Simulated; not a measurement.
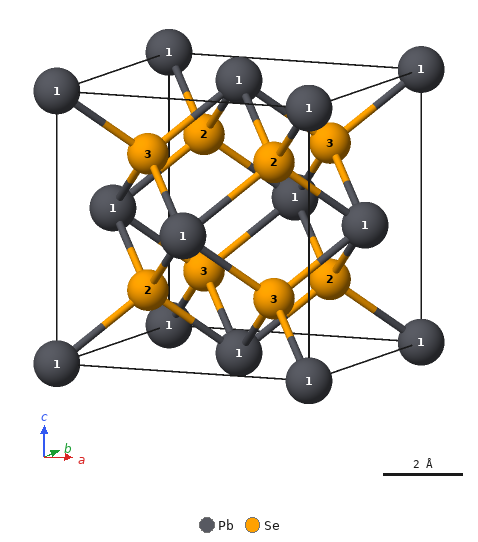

Fig. 1: The structure (ball-and-stick view of the cell 4 times as large as that of the calculation, set on its symmetry axes, seen slightly off an axis; atoms are numbered from 1 in the order of the input). An atom can appear more than once, as a periodic image. Near neighbours in the periodic cell (some may lie outside the picture): Pb has 8 Se at 3.06 Å; Se has 4 Pb at 3.06 Å.

## Single-point calculation of PbSe2

PbSe2 (3 atoms in the cell), computed with DFT, PBE, plane waves, PAW, no spin polarisation.

The structure was built on a prototype by a generator. The geometry comes from this level: r2SCAN. It belongs to a series of runs on one base structure; here: accuracy = high. Figures and captions count atoms from 1; the log counts them from 0 in places.

### Input
```yaml
crystal:
  lattice:
    - [0.0, 3.5363334643, 3.5363334643]
    - [3.5363334643, 0.0, 3.5363334643]
    - [3.5363334643, 3.5363334643, 0.0]
  atoms:
    - { symbol: Pb, position: [0.0, 0.0, 0.0] }
    - { symbol: Se, position: [0.25, 0.25, 0.25] }
    - { symbol: Se, position: [0.75, 0.75, 0.75] }
kpoints:
  mp_grid: { grid: [4, 4, 4] }
hamiltonian:
  xc: pbe
scf:
  occupations: { method: fermi_dirac, width: 0.02 }
  n_extra_bands: 4
output:
  forces: true
  stress: true
  eigenvalues: true
accuracy: high
```

Run on 4 threads of Arm Neoverse N1, 98 GiB of memory available, shared host.

Launch command:
```bash
dft run input.yaml --threads 4 --pin off --max-ram 3686MiB --backend cpu --events-out ev --progress --plain --runs-dir out
```

### The program's output
```
scf.n_extra_bands = 4 over 23 filled bands (N_el = 46.0): the run solves 27 bands
Engine: dft, aarch64-unknown-linux-gnu
Pseudopotentials: kind: paw
Pseudopotential: Pb, paw, valence charge 14, recommended cutoff 420 eV (normal), Pb.paw
Pseudopotential: Se, paw, valence charge 16, recommended cutoff 420 eV (normal), Se.paw
Functional definition: PBE
  parameter kappa = 0.804
  parameter beta = 0.06672455060314922
  exchange = pbe_x(kappa = kappa, mu = beta*pi^2/3)
  correlation = pbe_c(beta = beta)
Crystal: 3 atoms, lattice volume = 88.448 Å³
Basis set: ecut = 420 eV, 1759 PW (Γ), exchange–correlation on 80×80×80 points (8 copies of the dense FFT grid, shifted against one another)
Bands: 27, of which v1, the nominal top of the filled ones, is band 23 counted from 1 (22 counted from 0)
Symmetry: 48 space group operations
Space group: Fm-3m (ITA 225), of the structure as read, at distance tolerance 4.5e-5 Å
k-points: 8 of 64
Non-local potential: Pb, projectors of the file, l = 0: 2, l = 1: 2, l = 2: 2, l = 3: 2
Non-local potential: Se, projectors of the file, l = 0: 2, l = 1: 2, l = 2: 3, l = 3: 1
PAW form: soft (Blöchl's): semilocal exchange-correlation on the pseudo side does not see the compensation charge
PAW one-centre angular grid: Pb, 590 points (default); XC on 64 Gauss nodes
PAW one-centre angular grid: Se, 590 points (default); XC on 64 Gauss nodes
Initial density: superposition of atomic densities (neutral atoms: chi_scale 0, normalization atom), corrected by the library's trained network
Initial wavefunctions: pseudopotential atomic-orbital guess
Functional: x = pbe(κ = 0.804, μ = 0.2195149727645171), c = pbe(β = 0.06672455060314922)
SCF iter   1: F=—  HF=-22844.188866 eV  |F-HF|=—  |Δ(HF+E_count)|=         —  Δρ=2.08e-3  dr2=1.92e-3  ethr=1.77e-3  ⟨swp⟩=6.4  Hψ=895  notcnv=0
preconditioner: auto → LDOS  [metal: Δε(μ)=0.018 eV  Ē_g=12.590 eV  σ=0.020 eV  W_gap=0.22  n_scr=14 (ndim 8)  ℏωp=20.1 eV  f_vac=0.100  D(μ)=13.48/eV (n_scr^D=180)  β→1.0]
SCF iter   2: F=—  HF=-22844.188234 eV  |F-HF|=—  |Δ(HF+E_count)|=   6.32e-4  Δρ=5.62e-4  dr2=1.64e-4  ethr=4.17e-6  ⟨swp⟩=2.2  Hψ=498  notcnv=0
SCF iter   3: F=—  HF=-22844.188286 eV  |F-HF|=—  |Δ(HF+E_count)|=   5.20e-5  Δρ=2.93e-4  dr2=6.48e-5  ethr=3.56e-7  ⟨swp⟩=2.0  Hψ=419  notcnv=0
SCF iter   4: F=—  HF=-22844.188226 eV  |F-HF|=—  |Δ(HF+E_count)|=   5.93e-5  Δρ=4.72e-5  dr2=1.99e-6  ethr=1.41e-7  ⟨swp⟩=2.0  Hψ=400  notcnv=0
SCF iter   5: F=—  HF=-22844.188230 eV  |F-HF|=—  |Δ(HF+E_count)|=   3.07e-6  Δρ=2.13e-5  dr2=9.09e-7  ethr=4.32e-9  ⟨swp⟩=2.0  Hψ=396  notcnv=0
SCF iter   6: F=—  HF=-22844.188229 eV  |F-HF|=—  |Δ(HF+E_count)|=   8.42e-8  Δρ=1.19e-5  dr2=2.59e-7  ethr=1.98e-9  ⟨swp⟩=2.8  Hψ=394  notcnv=0
iter 7 met the thresholds in force, and the SCF goes on for the forces or the stress (scf.convergence.dr2_threshold)
SCF iter   7: F=-22844.188229 eV  HF=-22844.188229 eV  |F-HF|=2.57e-8  |Δ(HF+E_count)|=   6.09e-8  Δρ=4.06e-6  dr2=3.31e-8  ethr=2.17e-10  ⟨swp⟩=5.2  Hψ=749  notcnv=0
SCF iter   8: F=—  HF=-22844.188229 eV  |F-HF|=—  |Δ(HF+E_count)|=   5.38e-9  Δρ=7.21e-7  dr2=3.91e-10  ethr=7.20e-11  ⟨swp⟩=2.0  Hψ=320  notcnv=0
SCF iter   9: F=-22844.188229 eV  HF=-22844.188229 eV  |F-HF|=4.37e-11  |Δ(HF+E_count)|=  7.71e-10  Δρ=1.94e-7  dr2=2.65e-11  ethr=1.00e-12  ⟨swp⟩=5.0  Hψ=843  notcnv=0
SCF 1 converged in 9 iterations: F = -22844.188229 eV  dr2 = 2.65e-11
  greatest PAW one-centre occupation: 1.000 electrons in one spin orbital (limit 2), on the Se atom at site 2 (counted from 0), in its partial waves of l = 2
SCF converged after 9 iterations
Free energy (F): -22844.188229 eV
Harris-Foulkes:  -22844.188229 eV  (|F-HF|=4.37e-11)
Internal energy: -22844.172951 eV  (E = F + TS)
E sigma→0 (E₀):  -22844.180590 eV
Entropy (-TS):   -0.015278 eV (-5.093 meV/atom)
Fermi energy:    7.063929 eV
--- Per-component energies (eV) ---
  E_band       = -858.903925
  E_kinetic    = 522.200652
  E_local      = -6215.718599  (includes V_loc(G=0)·N_el)
  E_nonlocal   = -840.322125
  E_hartree    = 2948.713880
  E_xc         = -427.716983
  E_vxc        = -326.645362  (∫ρ·V_xc dr)
  E_paw        = -14227.459625  (= ΣΔE_a)
  E_vpaw       = 104.155027  (= ΣTr[D̂ρ^β])
  E_aug_tail   = -0.001171  (compensation charges beyond the density's cutoff)
  E_ewald      = -4603.868979
  E_smearing   = -0.015278  (= −TS)
  E_closure    = 0.000000  (closes the sum)
  Σ components = -22844.188229   (vs F -22844.188229, Δ=0.00e0)
--- Forces (eV/Å), atoms counted from 1 ---
  atom   1  Pb    -0.00000000    -0.00000000     0.00000000
  atom   2  Se     0.00000000     0.00000000    -0.00000000
  atom   3  Se    -0.00000000    -0.00000000     0.00000000
  max |Σ_I F_I| component: 1.85e-17 eV/Å
--- Stress (GPa, compression-positive) ---
        1.256632       0.000000       0.000000
       -0.000000       1.256632      -0.000000
        0.000000      -0.000000       1.256632
  P = ⅓ Tr σ = 1.2566 GPa (12.566 kbar)
--- Band table (eV; the first three rows and the last of 8) ---
  k-point 0: bands = ["-40.0674", "-40.0674", "-40.0674", "-40.0667", "-40.0667", "-40.0667", "-40.0661", "-40.0661", "-40.0638", "-40.0638", "-9.0657", "-9.0657", "-9.0657", "-9.0249", "-9.0249", "-6.2190", "-4.0176", "1.6219", "4.9929", "4.9929", "4.9929", "6.1599", "6.1599", "6.1599", "9.6301", "9.6301", "9.6301"]
  k-point 1: bands = ["-40.0673", "-40.0673", "-40.0673", "-40.0668", "-40.0668", "-40.0668", "-40.0658", "-40.0658", "-40.0642", "-40.0642", "-9.0852", "-9.0609", "-9.0609", "-9.0245", "-9.0245", "-5.8703", "-4.2300", "0.6632", "4.6673", "4.7874", "4.7874", "5.9404", "5.9404", "7.3339", "10.3828", "10.3828", "10.5216"]
  k-point 2: bands = ["-40.0671", "-40.0671", "-40.0671", "-40.0670", "-40.0670", "-40.0670", "-40.0650", "-40.0650", "-40.0650", "-40.0650", "-9.1066", "-9.0570", "-9.0570", "-9.0232", "-9.0232", "-5.0162", "-4.9622", "-0.0899", "4.6430", "4.6430", "4.7307", "5.6846", "5.6846", "7.6800", "11.5057", "11.5057", "12.6547"]
  k-point 7: bands = ["-40.0673", "-40.0672", "-40.0670", "-40.0670", "-40.0669", "-40.0668", "-40.0656", "-40.0656", "-40.0643", "-40.0643", "-9.0882", "-9.0882", "-9.0460", "-9.0278", "-9.0223", "-4.8077", "-4.8077", "-0.9996", "3.0660", "4.9190", "4.9190", "6.4973", "7.6273", "7.6896", "11.2566", "11.8299", "11.8299"]
```

### Key numbers

| quantity | value |
| --- | --- |
| outcome | converged |
| space group (tolerance 0.01 Å) | Fm-3m (225) |
| electrons treated | 46 |
| free energy | −22844.1882 eV |
| Fermi energy | 7.064 eV |
| band gap | none (metallic) |
| pressure | 1.26 GPa |
| largest force (length of the vector) | under 0.001 eV/Å |
| wall time | 1.3 s (CPU time 3.7 s) |
| peak memory | 0.37 GiB |

### Notes

Settings chosen away from the usual ones: accuracy = high. Spin–orbit coupling is left out, which matters for Pb.
